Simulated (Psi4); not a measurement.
# AlNH3OF (SMILES [NH2][Al]([OH])[F]) at HF/cc-pVDZ

What is the energy change on altering one bond length of AlNH3OF at HF/cc-pVDZ? 

The results are computed with Psi4 1.11.

**1. The structure to begin with**

AlNH3OF has 7 atoms, charge 0, and is taken as a singlet. As SMILES, `[NH2][Al]([OH])[F]`. The shape is that of a PBE0-D4/def2-TZVP optimisation. This is one conformer, not always the lowest.

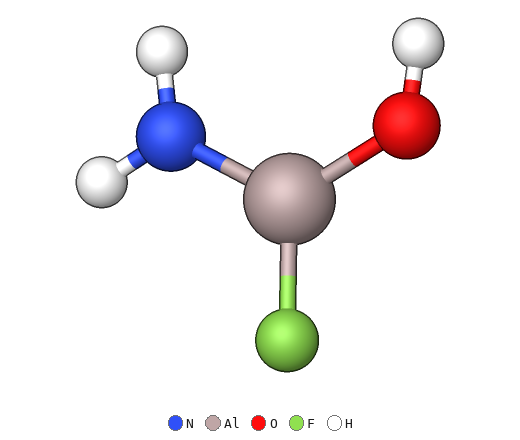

The structure, seen from a chosen angle (nitrogen blue, aluminium light grey, oxygen red, fluorine green, hydrogen white).

**2. The energy at HF/cc-pVDZ**

job.inp

```
memory 2200 MB

molecule geom {
  0 1
  N     -0.569800     0.926800    -0.530800
  Al    -0.133300    -0.630000     0.151800
  O      1.368400    -1.004200     0.819000
  F     -1.265600    -1.822100     0.146500
  H     -1.473200     1.130200    -0.925100
  H      0.029600     1.732300    -0.586700
  H      2.105200    -0.401000     0.879500
  symmetry c1
  no_reorient
  no_com
}

set puream true
set e_convergence 1e-09
set d_convergence 1e-08
set scf_type pk

result, w = energy("hf/cc-pVDZ", return_wfn=True)
oeprop(w, "QUADRUPOLE", "LOWDIN_CHARGES", "MULLIKEN_CHARGES", title="HF")
print_variables()
```

On the command line:

```sh
$ psi4 -n 1 job.inp job.out
```

job.out:

```text
Psi4 1.11 release

   => Loading Basis Set <=

    Name: CC-PVDZ
    Role: ORBITAL
    Keyword: BASIS

         ---------------------------------------------------------
                                   SCF
                              RHF Reference
                        1 Threads,   2098 MiB Core
         ---------------------------------------------------------

  ==> Geometry <==

    Molecular point group: c1
    Full point group: C1

    Geometry (in Angstrom), charge = 0, multiplicity = 1:

       Center              X                  Y                   Z               Mass
    ------------   -----------------  -----------------  -----------------  -----------------
         N           -0.569800000000     0.926800000000    -0.530800000000    14.003074004430
         AL          -0.133300000000    -0.630000000000     0.151800000000    26.981538530000
         O            1.368400000000    -1.004200000000     0.819000000000    15.994914619570
         F           -1.265600000000    -1.822100000000     0.146500000000    18.998403162730
         H           -1.473200000000     1.130200000000    -0.925100000000     1.007825032230
         H            0.029600000000     1.732300000000    -0.586700000000     1.007825032230
         H            2.105200000000    -0.401000000000     0.879500000000     1.007825032230

  Running in c1 symmetry.

  Rotational constants: A =      0.21305  B =      0.14402  C =      0.08594 [cm^-1]
  Rotational constants: A =   6386.95066  B =   4317.60951  C =   2576.31585 [MHz]
  Nuclear repulsion =  160.681135521526301

  Charge       = 0
  Multiplicity = 1
  Electrons    = 40
  Nalpha       = 20
  Nbeta        = 20

  ==> Algorithm <==

  SCF Algorithm Type is PK.
  DIIS enabled.
  MOM disabled.
  Fractional occupation disabled.
  Guess Type is SAD.
  Energy threshold   = 1.00e-09
  Density threshold  = 1.00e-08
  Integral threshold = 1.00e-12

  ==> Primary Basis <==

  Basis Set: CC-PVDZ
    Blend: CC-PVDZ
    Number of shells: 35
    Number of basis functions: 75
    Number of Cartesian functions: 79
    Spherical Harmonics?: true
    Max angular momentum: 2

  ==> Integral Setup <==

  Using in-core PK algorithm.
   Calculation information:
      Number of atoms:                   7
      Number of AO shells:              35
      Number of primitives:            131
      Number of atomic orbitals:        79
      Number of basis functions:        75

      Integral cutoff                 1.00e-12
      Number of threads:                 1

  Performing in-core PK
  Using 8125350 doubles for integral storage.
  We computed 188762 shell quartets total.
  Whereas there are 198765 unique shell quartets.

  ==> DiskJK: Disk-Based J/K Matrices <==

    J tasked:                  Yes
    K tasked:                  Yes
    wK tasked:                  No
    Memory [MiB]:             1573
    Schwarz Cutoff:          1E-12

  Minimum eigenvalue in the overlap matrix is 1.5518661231E-02.
  Reciprocal condition number of the overlap matrix is 3.4325959791E-03.
    Using symmetric orthogonalization.

  ==> Pre-Iterations <==

  SCF Guess: Superposition of Atomic Densities via on-the-fly atomic UHF (no occupation information).

   -------------------------
    Irrep   Nso     Nmo
   -------------------------
     A         75      75
   -------------------------
    Total      75      75
   -------------------------

  ==> Iterations <==

                        Total Energy        Delta E     RMS |[F,P]|

   @RHF iter SAD:  -471.12845527422195   -4.71128e+02   0.00000e+00
   @RHF iter   1:  -472.37700543790208   -1.24855e+00   9.62290e-03 ADIIS/DIIS
   @RHF iter   2:  -472.51797373718028   -1.40968e-01   5.98337e-03 ADIIS/DIIS
   @RHF iter   3:  -472.58904713232306   -7.10734e-02   4.51459e-04 ADIIS/DIIS
   @RHF iter   4:  -472.58985935165282   -8.12219e-04   1.58645e-04 ADIIS/DIIS
   @RHF iter   5:  -472.58993716539578   -7.78137e-05   4.64348e-05 DIIS
   @RHF iter   6:  -472.58994401918699   -6.85379e-06   7.61596e-06 DIIS
   @RHF iter   7:  -472.58994447276177   -4.53575e-07   1.96523e-06 DIIS
   @RHF iter   8:  -472.58994450405004   -3.12883e-08   9.32006e-07 DIIS
   @RHF iter   9:  -472.58994450893078   -4.88075e-09   2.78024e-07 DIIS
   @RHF iter  10:  -472.58994450947762   -5.46834e-10   5.02867e-08 DIIS
   @RHF iter  11:  -472.58994450949814   -2.05205e-11   1.07471e-08 DIIS
   @RHF iter  12:  -472.58994450949916   -1.02318e-12   2.14215e-09 DIIS
  Energy and wave function converged.

  ==> Post-Iterations <==

    Orbital Energies [Eh]
    ---------------------

    Doubly Occupied:

       1A    -58.502667     2A    -26.245727     3A    -20.543786
       4A    -15.539325     5A     -4.918226     6A     -3.234193
       7A     -3.233908     8A     -3.233018     9A     -1.530763
      10A     -1.310320    11A     -1.117883    12A     -0.698484
      13A     -0.655981    14A     -0.641469    15A     -0.609548
      16A     -0.609360    17A     -0.576322    18A     -0.514319
      19A     -0.503514    20A     -0.411320

    Virtual:

      21A      0.109750    22A      0.135620    23A      0.182787
      24A      0.193757    25A      0.253247    26A      0.256062
      27A      0.268491    28A      0.367572    29A      0.405356
      30A      0.464246    31A      0.500300    32A      0.510914
      33A      0.534303    34A      0.633525    35A      0.781534
      36A      0.803290    37A      0.868944    38A      0.944447
      39A      1.002418    40A      1.066686    41A      1.173213
      42A      1.238565    43A      1.307204    44A      1.396167
      45A      1.407269    46A      1.497967    47A      1.515917
      48A      1.608630    49A      1.648961    50A      1.660371
      51A      1.704765    52A      1.759798    53A      1.796565
      54A      1.947366    55A      2.062829    56A      2.255315
      57A      2.327841    58A      2.382202    59A      2.439496
      60A      2.485691    61A      2.566906    62A      2.716858
      63A      2.745319    64A      3.015644    65A      3.115654
      66A      3.143647    67A      3.301235    68A      3.307021
      69A      3.365935    70A      4.032410    71A      4.049553
      72A      4.052805    73A      4.063864    74A      4.130650
      75A      4.143673

    Final Occupation by Irrep:
              A
    DOCC [    20 ]
    NA   [    20 ]
    NB   [    20 ]

  @RHF Final Energy:  -472.58994450949916

   => Energetics <=

    Nuclear Repulsion Energy =            160.6811355215263006
    One-Electron Energy =                -977.2818913308777837
    Two-Electron Energy =                 344.0108112998523779
    Total Energy =                       -472.5899445094991620

Computation Completed

Properties will be evaluated at   0.000000,   0.000000,   0.000000 [a0]

Properties computed using the SCF density matrix

 Multipole Moments:

 ------------------------------------------------------------------------------------
     Multipole            Electronic (a.u.)      Nuclear  (a.u.)        Total (a.u.)
 ------------------------------------------------------------------------------------

 L = 1.  Multiply by 2.5417464519 to convert [e a0] to [Debye]
 Dipole X            :         10.9028767          -10.3993518            0.5035248
 Dipole Y            :         46.1248513          -44.7362425            1.3886089
 Dipole Z            :        -10.6744327           10.3859348           -0.2884979
 Magnitude           :                                                    1.5049927

 ------------------------------------------------------------------------------------

	total time  =          3 seconds =       0.05 minutes

Properties will be evaluated at   0.000000,   0.000000,   0.000000 [a0]

Properties computed using the HF density matrix

 Multipole Moments:

 ------------------------------------------------------------------------------------
     Multipole            Electronic (a.u.)      Nuclear  (a.u.)        Total (a.u.)
 ------------------------------------------------------------------------------------

 L = 1.  Multiply by 2.5417464519 to convert [e a0] to [Debye]
 Dipole X            :         10.9028767          -10.3993518            0.5035248
 Dipole Y            :         46.1248513          -44.7362425            1.3886089
 Dipole Z            :        -10.6744327           10.3859348           -0.2884979
 Magnitude           :                                                    1.5049927

 L = 2.  Multiply by 1.3450342976 to convert [e a0^2] to [Debye ang]
 Quadrupole XX       :       -157.7895252          137.4952807          -20.2942445
 Quadrupole XY       :        -17.5930269           16.7784423           -0.8145847
 Quadrupole XZ       :        -43.9645284           44.0961237            0.1315952
 Quadrupole YY       :       -215.9238034          191.2633783          -24.6604250
 Quadrupole YZ       :         58.7021326          -57.4348114            1.2673212
 Quadrupole ZZ       :        -55.3264458           35.0128551          -20.3135908
 Traceless XX        :        -14.7762671           16.2381093            1.4618423
 Traceless YY        :        -72.9105452           70.0062069           -2.9043383
 Traceless ZZ        :         87.6868123          -86.2443163            1.4424960

 ------------------------------------------------------------------------------------
  Mulliken Charges: (a.u.)
   Center  Symbol    Alpha    Beta     Spin     Total
       1     N     3.73271  3.73271  0.00000 -0.46543
       2    AL     5.91881  5.91881  0.00000  1.16237
       3     O     4.28928  4.28928  0.00000 -0.57856
       4     F     4.76794  4.76794  0.00000 -0.53588
       5     H     0.43844  0.43844  0.00000  0.12311
       6     H     0.44459  0.44459  0.00000  0.11082
       7     H     0.40822  0.40822  0.00000  0.18356

   Total alpha = 20.00000, Total beta = 20.00000, Total charge =  0.00000

  Lowdin Charges: (a.u.)
   Center  Symbol    Alpha    Beta     Spin     Total
       1     N     3.58046  3.58046  0.00000 -0.16091
       2    AL     6.30374  6.30374  0.00000  0.39251
       3     O     4.09281  4.09281  0.00000 -0.18561
       4     F     4.61494  4.61494  0.00000 -0.22987
       5     H     0.46892  0.46892  0.00000  0.06216
       6     H     0.47193  0.47193  0.00000  0.05614
       7     H     0.46721  0.46721  0.00000  0.06558

  Total alpha = 20.00000, Total beta = 20.00000, Total charge =  0.00000

  Variable Map:
  ----------------------------------------------------------------------------
  "CURRENT ENERGY"           =>    -472.589944509499
  "CURRENT REFERENCE ENERGY" =>    -472.589944509499
  "DD SOLVATION ENERGY"      =>       0.000000000000
  "HF KINETIC ENERGY"        =>     472.520641931076
  "HF POTENTIAL ENERGY"      =>    -945.110586440575
  "HF TOTAL ENERGY"          =>    -472.589944509499
  "HF VIRIAL RATIO"          =>       2.000146665716
  "NUCLEAR REPULSION ENERGY" =>     160.681135521526
  "ONE-ELECTRON ENERGY"      =>    -977.281891330878
  "PCM POLARIZATION ENERGY"  =>       0.000000000000
  "PE ENERGY"                =>       0.000000000000
  "SCF ITERATION ENERGY"     =>    -472.589944509499
  "SCF ITERATIONS"           =>      12.000000000000
  "SCF TOTAL ENERGY"         =>    -472.589944509499
  "TWO-ELECTRON ENERGY"      =>     344.010811299852

  Array Variable Map:
  ----------------------------------------------------------------------------
  "CURRENT DIPOLE"           =>       0.503524839240 ... -0.288497888680 1 by 3
  "HF DIPOLE"                =>       0.503524839240 ... -0.288497888680 1 by 3
  "HF QUADRUPOLE"            =>     -20.294244511161 ... -20.313590752007 1 by 6
  "SCF DIPOLE"               =>       0.503524839240 ... -0.288497888680 1 by 3
  "SCF TOTAL ENERGIES"       =>    -471.128455274222 ... -472.589944509499 1 by 13

    Psi4 run time: 0:00:03.13
```

Wall time 4.5 s (1 thread of Intel Xeon Platinum 8488C (Sapphire Rapids), shared host); peak memory 0.33 GiB.

(Continued in part 2 of 2.)
